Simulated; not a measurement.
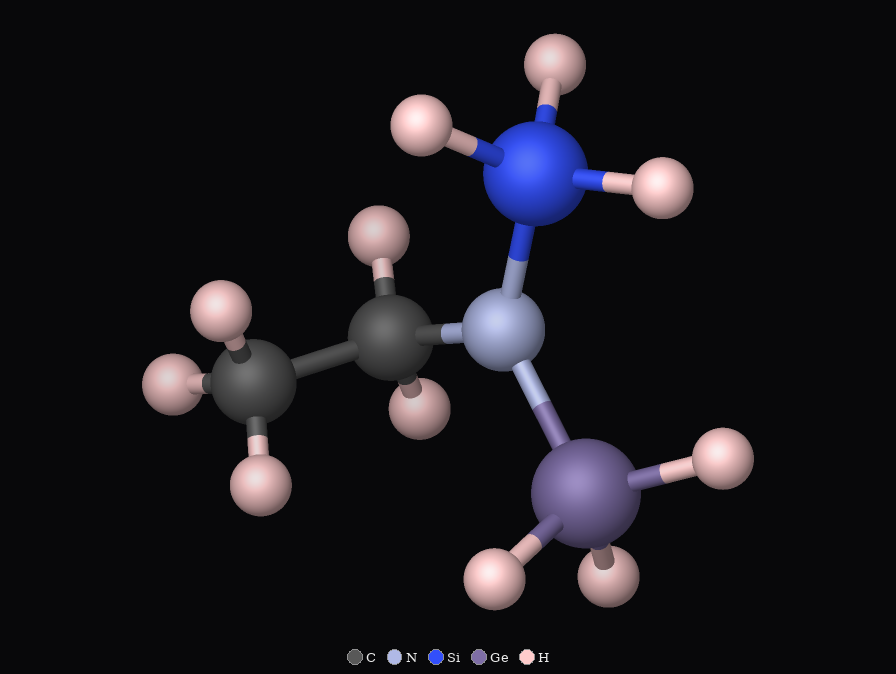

Starting geometry of the run.

The calculation was set up as follows.

```yaml
crystal:
  periodic: [false, false, false]
  atoms:
    - {symbol: C, position_ang: [0.876027, 0.898675, -1.517535]}
    - {symbol: C, position_ang: [-0.234796, -0.067107, -1.140012]}
    - {symbol: N, position_ang: [-0.327138, -0.335990, 0.293151]}
    - {symbol: Si, position_ang: [0.515240, -1.695593, 0.921773]}
    - {symbol: Ge, position_ang: [-1.157467, 0.935986, 1.334150]}
    - {symbol: H, position_ang: [1.848230, 0.518284, -1.195635]}
    - {symbol: H, position_ang: [0.726879, 1.874171, -1.047467]}
    - {symbol: H, position_ang: [0.908114, 1.048956, -2.599897]}
    - {symbol: H, position_ang: [-0.084400, -1.017886, -1.667251]}
    - {symbol: H, position_ang: [-1.196182, 0.321170, -1.499721]}
    - {symbol: H, position_ang: [0.155172, -1.840646, 2.355668]}
    - {symbol: H, position_ang: [0.133983, -2.922481, 0.165106]}
    - {symbol: H, position_ang: [2.001166, -1.580421, 0.822544]}
    - {symbol: H, position_ang: [-0.272224, 2.181677, 1.551293]}
    - {symbol: H, position_ang: [-1.484647, 0.295166, 2.688465]}
    - {symbol: H, position_ang: [-2.430857, 1.363441, 0.579668]}
basis:
  gaussian: {orbitals: "6-31G*"}
hamiltonian: {xc: {name: r2SCAN}, dispersion: d3bj}
md: {timestep: 0.5 fs, n_steps: 20, ensemble: nve, temperature: 700, initial_velocities: maxwell_boltzmann, seed: 615}
```

Command:

```sh
dft run in.yaml --threads 4 --pin off --events-out ev --progress --plain --max-ram 11315MiB
```

What the program printed (its end):

```
mean field -68127.00983841 eV, -2503.6214334156 hartree, gradient 3.5e-5 eV, S^2 0.000000; 1 other end points of the search recorded, 0 dependent functions left out
the calculation of the forces begins
reference -68127.00985122 eV, -2503.6214338866 hartree; 38, 38 occupied and 83, 83 virtual orbitals, 1575 factors
md step    20: t =    10.00 fs  T =   342.7 K  F+E_penalty+E_count = -68127.12775299 eV  E_kin = 0.620155 eV  conserved = -68126.50759839 eV  (30 SCF iters)
Total energy: -68127.12776580 eV, -2503.6257671675 hartree
Atom 0 at     0.865151     0.877731    -1.544006 Å, force    -0.064722    -0.624084     0.258001 eV/Å
Atom 1 at    -0.241733    -0.077394    -1.133463 Å, force    -0.802851     0.518255     0.321848 eV/Å
Atom 2 at    -0.253710    -0.311133     0.314428 Å, force    -0.703767     0.284790     0.042828 eV/Å
Atom 3 at     0.519790    -1.709800     0.907944 Å, force     0.167164    -0.510321     1.183432 eV/Å
Atom 4 at    -1.165334     0.940181     1.335399 Å, force    -1.349256    -0.437212     1.117752 eV/Å
Atom 5 at     1.794440     0.503933    -1.130405 Å, force     0.544848    -0.204249    -0.169648 eV/Å
Atom 6 at     0.745930     1.852401    -1.124329 Å, force    -0.414169     0.900353     0.606621 eV/Å
Atom 7 at     0.938171     1.034238    -2.603185 Å, force     0.138728    -0.216858    -0.881899 eV/Å
Atom 8 at    -0.204337    -1.038609    -1.643659 Å, force     0.380144    -0.274412    -0.266387 eV/Å
Atom 9 at    -1.246063     0.301625    -1.351567 Å, force     0.006696     0.330389    -0.563188 eV/Å
Atom 10 at    -0.014991    -1.919125     2.359089 Å, force     0.368889    -0.114503    -1.071884 eV/Å
Atom 11 at     0.263828    -2.861324    -0.064950 Å, force     0.119732     0.353970     0.517598 eV/Å
Atom 12 at     2.009912    -1.503018     1.043461 Å, force    -0.179832    -0.289184    -0.082355 eV/Å
Atom 13 at    -0.295392     2.175836     1.526611 Å, force     0.387061     0.213543     0.417141 eV/Å
Atom 14 at    -1.622672     0.151183     2.809917 Å, force     0.586436     1.113195    -1.847227 eV/Å
Atom 15 at    -2.431591     1.664581     0.568854 Å, force     0.814899    -1.043672     0.417368 eV/Å
Dipole moment:    -0.031543     0.097864    -0.198211 e Å
```

The run converged.

Run time: the run behind this (16 atoms in its input) took 78 s of wall time on 4 threads of Arm Neoverse V1. The host was shared with other jobs. The program was a development build.
